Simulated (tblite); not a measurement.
Geometry relaxation of C5H10N2Si (part 1 of 4)

C5H10N2Si, computed with GFN2-xTB geometry optimisation, gas phase (tblite 0.8.0).

It belongs to a series of runs on one base structure; here: H on N replaced by cPr.

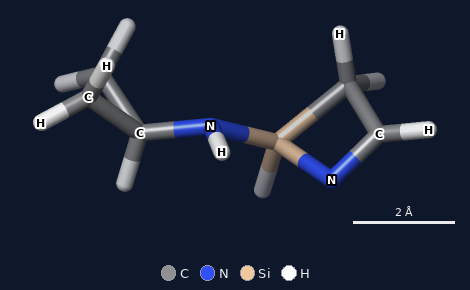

Figure 1. The structure as given in the input (stick view, seen at a tilt).

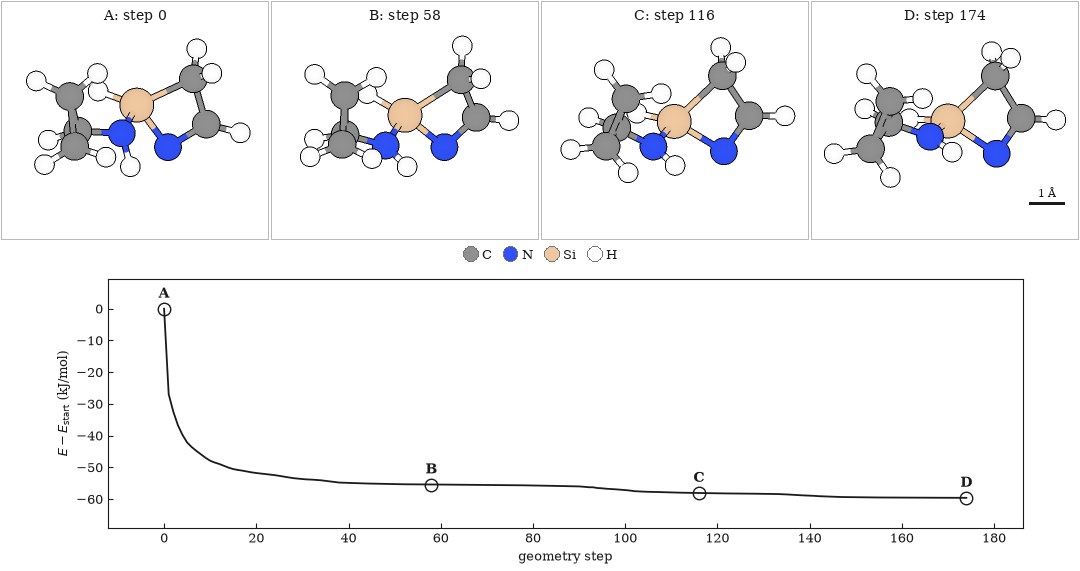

Figure 2. Frames of the relaxation (ball-and-stick view, seen at a tilt) above the curves, on which the letters mark them (steps are counted from 0).

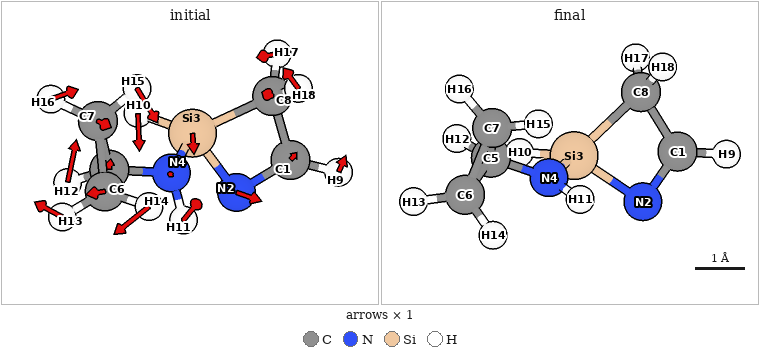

Figure 3. Before (left) and after (right) the relaxation, at one scale (ball-and-stick view, seen at a tilt). The red arrows give the displacements, at true length. H11 moves most after the best rigid fit: 1.04 Å. Largest moves by element: H 1.04 Å, N 0.61 Å, C 0.48 Å, Si 0.47 Å. Among the contacts that change: Si3–C8 1.823 → 1.939 Å, N2–Si3 1.725 → 1.790 Å, C1–C8 1.542 → 1.492 Å, N4–C5 1.455 → 1.420 Å. Among the angles that change: Si3–N4–H11 104.5° → 119.7°, N2–Si3–N4 100.3° → 111.4°, N2–C1–H9 131.3° → 122.6°. Over 174 geometry steps the energy falls by 59.6 kJ/mol. Largest force component: 3 eV/Å at the start, 0.008 eV/Å at the end. (Atoms are counted from 1 in the order of the input.)

The input that produced these results follows, with the program's output.

The input
```
{"job": {"kind": "relax", "xc": "GFN2-xTB", "basis": "xTB"}, "charge": 0, "multiplicity": 1}
C      3.150000    -0.226100     0.446100
N      2.494700    -0.337700    -0.674400
Si     1.192900     0.686300    -0.194000
N     -0.092900    -0.402900    -0.272400
C     -1.436300    -0.129300    -0.759000
C     -2.557000    -1.058600    -0.382800
C     -2.505000     0.335000     0.179700
C      2.259300     0.712800     1.284800
H      4.100200    -0.664000     0.776300
H      1.102500     1.828800    -1.128300
H      0.294200    -1.221600    -0.749700
H     -1.483100     0.255400    -1.783100
H     -3.311000    -1.279100    -1.115800
H     -2.327400    -1.883100     0.285400
H     -2.264100     0.447700     1.235600
H     -3.232400     1.052600    -0.167800
H      2.740200     1.656000     1.538600
H      1.866500     0.234200     2.189100
```

The first line tells a small driver script what to run in tblite; the rest is the geometry in Å.

Launched with:
```bash
OMP_NUM_THREADS=1 python <driver script> task.json out
```

What the program printed
```
step      E/eV     max force
  0    -634.01173    3.339
  1    -634.29100    1.508
  2    -634.34782    0.955
  3    -634.39214    0.681
  4    -634.42400    0.483
  5    -634.44863    0.451
  6    -634.46361    0.329
  7    -634.47607    0.318
  8    -634.48744    0.332
  9    -634.49857    0.335
 10    -634.50815    0.303
 11    -634.51413    0.181
 12    -634.51895    0.187
 13    -634.52478    0.227
 14    -634.53077    0.261
 15    -634.53539    0.172
 16    -634.53826    0.151
 17    -634.54061    0.147
 18    -634.54335    0.168
 19    -634.54615    0.134
 20    -634.54829    0.119
 21    -634.55005    0.112
 22    -634.55150    0.108
 23    -634.55363    0.101
 24    -634.55519    0.122
 25    -634.55764    0.132
 26    -634.56014    0.148
 27    -634.56286    0.130
 28    -634.56501    0.109
 29    -634.56664    0.114
 30    -634.56801    0.096
 31    -634.56925    0.101
 32    -634.56979    0.250
 33    -634.57103    0.114
 34    -634.57201    0.090
 35    -634.57392    0.090
 36    -634.57575    0.116
 37    -634.57806    0.127
 38    -634.57952    0.098
 39    -634.58007    0.157
 40    -634.58097    0.058
 41    -634.58138    0.049
 42    -634.58198    0.037
 43    -634.58222    0.039
 44    -634.58256    0.044
 45    -634.58290    0.057
 46    -634.58343    0.063
 47    -634.58392    0.049
 48    -634.58428    0.043
 49    -634.58448    0.035
 50    -634.58464    0.032
 51    -634.58483    0.032
 52    -634.58504    0.032
 53    -634.58520    0.027
 54    -634.58531    0.025
 55    -634.58542    0.023
 56    -634.58554    0.031
 57    -634.58568    0.038
 58    -634.58581    0.028
 59    -634.58591    0.026
 60    -634.58600    0.028
 61    -634.58612    0.026
 62    -634.58624    0.030
 63    -634.58635    0.027
 64    -634.58644    0.021
 65    -634.58651    0.022
 66    -634.58656    0.023
 67    -634.58662    0.019
 68    -634.58669    0.022
 69    -634.58677    0.022
 70    -634.58687    0.027
 71    -634.58698    0.031
 72    -634.58711    0.027
 73    -634.58726    0.028
 74    -634.58739    0.031
 75    -634.58755    0.035
 76    -634.58776    0.051
 77    -634.58808    0.058
 78    -634.58848    0.050
 79    -634.58881    0.038
 80    -634.58904    0.034
 81    -634.58924    0.037
 82    -634.58948    0.047
 83    -634.58980    0.049
 84    -634.59013    0.056
 85    -634.59040    0.043
 86    -634.59062    0.034
 87    -634.59080    0.037
 88    -634.59102    0.042
 89    -634.59147    0.063
 90    -634.59206    0.080
 91    -634.59315    0.093
 92    -634.59468    0.107
 93    -634.59485    0.159
 94    -634.59728    0.120
 95    -634.59828    0.080
 96    -634.59972    0.088
 97    -634.60049    0.088
 98    -634.60161    0.085
 99    -634.60275    0.122
100    -634.60397    0.087
101    -634.60545    0.081
102    -634.60756    0.111
103    -634.60844    0.075
104    -634.60911    0.051
105    -634.60969    0.056
106    -634.60990    0.049
107    -634.61034    0.039
108    -634.61081    0.061
109    -634.61143    0.052
110    -634.61200    0.047
111    -634.61234    0.039
112    -634.61253    0.028
113    -634.61272    0.034
114    -634.61293    0.040
115    -634.61316    0.059
116    -634.61348    0.057
117    -634.61381    0.052
118    -634.61411    0.045
119    -634.61440    0.041
120    -634.61465    0.048
121    -634.61485    0.037
122    -634.61499    0.021
123    -634.61508    0.021
124    -634.61518    0.027
125    -634.61530    0.026
126    -634.61548    0.034
127    -634.61567    0.028
128    -634.61586    0.036
129    -634.61602    0.042
130    -634.61618    0.035
131    -634.61638    0.044
132    -634.61663    0.051
133    -634.61698    0.062
134    -634.61748    0.079
135    -634.61818    0.077
136    -634.61911    0.061
137    -634.62007    0.059
138    -634.62087    0.069
139    -634.62151    0.088
140    -634.62215    0.109
141    -634.62289    0.063
142    -634.62393    0.073
143    -634.62455    0.089
144    -634.62522    0.080
145    -634.62579    0.074
146    -634.62631    0.041
147    -634.62675    0.038
148    -634.62697    0.046
149    -634.62721    0.038
150    -634.62740    0.032
151    -634.62758    0.027
152    -634.62768    0.030
153    -634.62788    0.039
154    -634.62808    0.034
155    -634.62821    0.024
156    -634.62830    0.019
157    -634.62837    0.025
158    -634.62843    0.023
159    -634.62849    0.021
160    -634.62856    0.018
161    -634.62863    0.026
162    -634.62871    0.029
163    -634.62879    0.025
164    -634.62885    0.017
165    -634.62890    0.018
166    -634.62894    0.014
167    -634.62899    0.017
168    -634.62907    0.022
169    -634.62911    0.026
170    -634.62918    0.025
171    -634.62924    0.020
172    -634.62929    0.018
173    -634.62932    0.012
174    -634.62934    0.009
```

Trajectory as extended XYZ (Å, eV, eV/Å), 45 of the 175 frames kept, from step=0 to step=174
```
18
Properties=species:S:1:pos:R:3:forces:R:3 step=0 energy=-634.01173
C     3.1500   -0.2261    0.4461   -1.7570   1.0220  -0.3060
N     2.4947   -0.3377   -0.6744    3.0140  -1.2940   0.6260
Si    1.1929    0.6863   -0.1940   -1.5380   1.6210  -2.0690
N    -0.0929   -0.4029   -0.2724   -1.6370  -0.8810  -0.5560
C    -1.4363   -0.1293   -0.7590    0.4060  -0.1700   0.0110
C    -2.5570   -1.0586   -0.3828    0.2670   0.0350   0.3730
C    -2.5050    0.3350    0.1797    0.0800  -0.0960   0.3620
C     2.2593    0.7128    1.2848    1.7480  -0.4400   1.7670
H     4.1002   -0.6640    0.7763   -0.5770   0.0870  -0.5270
H     1.1025    1.8288   -1.1283    0.0250  -0.0390   0.4350
H     0.2942   -1.2216   -0.7497   -0.5030  -0.0120   0.2190
H    -1.4831    0.2554   -1.7831    0.1240   0.0440   0.2600
H    -3.3110   -1.2791   -1.1158   -0.0520  -0.0750  -0.1240
H    -2.3274   -1.8831    0.2854   -0.0430   0.1950  -0.1380
H    -2.2641    0.4477    1.2356    0.0470  -0.0600  -0.3460
H    -3.2324    1.0526   -0.1678    0.0620   0.0350  -0.0530
H     2.7402    1.6560    1.5386    0.0620  -0.1430   0.1630
H     1.8665    0.2342    2.1891    0.2720   0.1720  -0.0970
18
Properties=species:S:1:pos:R:3:forces:R:3 step=4 energy=-634.42400
C     3.1236   -0.1893    0.4782   -0.0450   0.0800  -0.0620
N     2.5935   -0.3641   -0.6622   -0.1320   0.1970  -0.1630
Si    1.1791    0.6850   -0.2712    0.2690  -0.1020  -0.2480
N    -0.1335   -0.4243   -0.2890    0.1620  -0.0130  -0.0980
C    -1.4484   -0.1396   -0.7658    0.0910   0.0380   0.0260
C    -2.5604   -1.0578   -0.3756   -0.0540   0.0090   0.0350
C    -2.5034    0.3324    0.1855   -0.0170  -0.0550   0.0120
C     2.2835    0.7091    1.3098   -0.3580   0.2330   0.0290
H     4.0515   -0.6529    0.7426    0.3880  -0.1640   0.2370
H     1.0991    1.8657   -1.1231   -0.0210   0.0570   0.1580
H     0.2490   -1.2486   -0.7404   -0.3600  -0.3060   0.0820
H    -1.4795    0.2642   -1.7722   -0.0740   0.1020  -0.1010
H    -3.3077   -1.2826   -1.1153   -0.1300  -0.0650  -0.0580
H    -2.3261   -1.8766    0.2831    0.0260  -0.0340   0.0450
H    -2.2530    0.4447    1.2269    0.1110  -0.0100   0.0100
H    -3.2226    1.0517   -0.1700   -0.0140   0.0720  -0.0200
H     2.7601    1.6539    1.5618    0.0330  -0.1040   0.1020
H     1.8864    0.2355    2.2054    0.1250   0.0660   0.0150
18
Properties=species:S:1:pos:R:3:forces:R:3 step=8 energy=-634.48744
C     3.1292   -0.1726    0.4853    0.0850  -0.0460  -0.0700
N     2.6303   -0.3413   -0.6763    0.1830   0.0290   0.0290
Si    1.2025    0.6666   -0.3291   -0.0640  -0.0760   0.2290
N    -0.1236   -0.4323   -0.3205   -0.0780  -0.0250  -0.1760
C    -1.4489   -0.1349   -0.7711   -0.0910   0.0030  -0.0640
C    -2.5672   -1.0585   -0.3764    0.0800   0.0460  -0.0560
C    -2.5035    0.3299    0.1875    0.0720   0.0230  -0.0330
C     2.2541    0.7264    1.3024    0.2590  -0.1960  -0.0690
H     4.0636   -0.6563    0.7669   -0.1470   0.1520   0.1090
H     1.0930    1.8949   -1.0959   -0.0440   0.0670   0.0210
H     0.1680   -1.3191   -0.7171   -0.0280  -0.0920   0.1450
H    -1.4927    0.2824   -1.7765   -0.0650   0.0100   0.0200
H    -3.3219   -1.2932   -1.1153    0.0410   0.0200   0.0990
H    -2.3230   -1.8763    0.2866   -0.0130   0.0510  -0.0550
H    -2.2293    0.4413    1.2241    0.0110  -0.0070  -0.0080
H    -3.2158    1.0598   -0.1698    0.0340  -0.0090   0.0670
H     2.7696    1.6428    1.5872   -0.1190   0.0400  -0.0950
H     1.9068    0.2467    2.2164   -0.1180   0.0100  -0.0950
18
Properties=species:S:1:pos:R:3:forces:R:3 step=12 energy=-634.51895
C     3.1511   -0.1696    0.4783   -0.0180   0.0600   0.0760
N     2.6720   -0.3207   -0.6921    0.0050  -0.0280   0.0130
Si    1.2066    0.6495   -0.3280    0.0410  -0.0370  -0.1140
N    -0.1246   -0.4408   -0.3726    0.0130   0.0240   0.0100
C    -1.4539   -0.1295   -0.7896    0.0050  -0.0090  -0.0570
C    -2.5614   -1.0519   -0.3832   -0.0450   0.0310   0.0430
C    -2.4915    0.3341    0.1870    0.0300  -0.0030   0.0060
C     2.2682    0.7101    1.2918   -0.1690   0.0690   0.0420
H     4.0669   -0.6379    0.8105    0.1210  -0.0210  -0.0420
H     1.0797    1.9086   -1.0634   -0.0540  -0.1320   0.1030
H     0.1164   -1.3782   -0.6709    0.1000   0.0360   0.0980
H    -1.5172    0.2989   -1.7850   -0.0440   0.0430  -0.1050
H    -3.3287   -1.2949   -1.1004   -0.0530   0.0470  -0.0290
H    -2.3199   -1.8683    0.2793    0.0730  -0.0080  -0.0030
H    -2.2112    0.4377    1.2218    0.0440  -0.0040   0.0190
H    -3.2071    1.0654   -0.1558    0.0050   0.0210   0.0380
H     2.7502    1.6432    1.5778   -0.0230   0.0350  -0.1050
H     1.8955    0.2508    2.2028   -0.0300  -0.1250   0.0080
18
Properties=species:S:1:pos:R:3:forces:R:3 step=16 energy=-634.53826
C     3.1653   -0.1572    0.4900    0.0000  -0.0330   0.0030
N     2.7099   -0.3140   -0.6908   -0.0300  -0.0560   0.0380
Si    1.2180    0.6195   -0.3452   -0.0180   0.0030  -0.0240
N    -0.1273   -0.4434   -0.4127    0.0070  -0.0060  -0.0240
C    -1.4597   -0.1272   -0.8182    0.0100   0.0270   0.0520
C    -2.5649   -1.0422   -0.3839    0.0460  -0.0040  -0.0650
C    -2.4746    0.3398    0.1879   -0.0030  -0.0080  -0.0070
C     2.2486    0.7047    1.2898    0.0100  -0.0650  -0.0370
H     4.0865   -0.6195    0.8278    0.0230   0.0710  -0.0360
H     1.0537    1.8944   -1.0217   -0.0520   0.0240  -0.0550
H     0.1056   -1.4080   -0.6092   -0.0140   0.0310   0.0360
H    -1.5448    0.3170   -1.8104    0.0360  -0.0640   0.0620
H    -3.3439   -1.2818   -1.0908   -0.0530   0.0340   0.0260
H    -2.3004   -1.8610    0.2691    0.0140   0.0090  -0.0400
H    -2.1848    0.4342    1.2222    0.0970   0.0040  -0.0390
H    -3.1973    1.0737   -0.1337    0.0110   0.0260   0.0150
H     2.7231    1.6519    1.5454   -0.1240  -0.0450   0.0730
H     1.8780    0.2255    2.1929    0.0400   0.0550   0.0230
18
Properties=species:S:1:pos:R:3:forces:R:3 step=20 energy=-634.54829
C     3.1753   -0.1553    0.4967   -0.0170   0.0130  -0.0620
N     2.7287   -0.3249   -0.6864   -0.0320  -0.0300  -0.0320
Si    1.2238    0.6009   -0.3650    0.0240   0.0250   0.0610
N    -0.1258   -0.4454   -0.4468    0.0150  -0.1170   0.0120
C    -1.4596   -0.1214   -0.8297   -0.0190  -0.0560  -0.0710
C    -2.5609   -1.0358   -0.3957   -0.0660   0.0280   0.0900
C    -2.4621    0.3425    0.1887    0.0520   0.0130   0.0090
C     2.2335    0.6883    1.2824    0.0060   0.0310   0.0530
H     4.1106   -0.5884    0.8336   -0.0050   0.0450  -0.0100
H     1.0209    1.8900   -1.0062   -0.0060  -0.0210  -0.0690
H     0.0883   -1.4284   -0.5553   -0.0650   0.0760   0.0140
H    -1.5543    0.3174   -1.8177    0.0510   0.0470  -0.0740
H    -3.3671   -1.2636   -1.0775    0.0490   0.0220   0.0080
H    -2.2833   -1.8551    0.2503   -0.0290  -0.0360  -0.0310
H    -2.1388    0.4323    1.2127    0.0330  -0.0040   0.0090
H    -3.1856    1.0856   -0.1135    0.0420  -0.0250   0.0190
H     2.6725    1.6479    1.5437    0.0040   0.0430   0.0470
H     1.8751    0.2198    2.1942   -0.0370  -0.0530   0.0270
18
Properties=species:S:1:pos:R:3:forces:R:3 step=24 energy=-634.55519
C     3.1764   -0.1505    0.4926   -0.0060   0.0560   0.0500
N     2.7254   -0.3363   -0.6864   -0.0360   0.0830   0.0680
Si    1.2227    0.5953   -0.3641   -0.0690  -0.0280   0.0080
N    -0.1269   -0.4500   -0.4577   -0.0240  -0.0780  -0.0280
C    -1.4605   -0.1266   -0.8449    0.0150   0.0570   0.0330
C    -2.5659   -1.0286   -0.3895    0.0750  -0.0330  -0.0900
C    -2.4439    0.3465    0.1902    0.0130   0.0010   0.0040
C     2.2273    0.6842    1.2876   -0.0050   0.0140  -0.0280
H     4.1221   -0.5617    0.8295   -0.0230   0.0200  -0.0270
H     1.0035    1.8791   -1.0168    0.0300  -0.0680  -0.0260
H     0.0742   -1.4369   -0.5288   -0.0140   0.0130   0.0060
H    -1.5461    0.3222   -1.8328    0.0010  -0.0380   0.0380
H    -3.3733   -1.2481   -1.0703   -0.0300   0.0220   0.0050
H    -2.2815   -1.8615    0.2356   -0.0370  -0.0060   0.0190
H    -2.1049    0.4315    1.2098    0.0450   0.0130  -0.0040
H    -3.1714    1.0886   -0.0995    0.0180   0.0230   0.0140
H     2.6461    1.6526    1.5557    0.0360  -0.0300   0.0340
H     1.8680    0.2063    2.1979    0.0110  -0.0220  -0.0770
```

Run time: the GFN2-xTB geometry optimisation behind this (18 atoms in its input) took 1.3 s of wall time on one thread of Arm Neoverse V1, with a peak memory of 0.18 GiB. The host was shared with other jobs, which can slow a run.
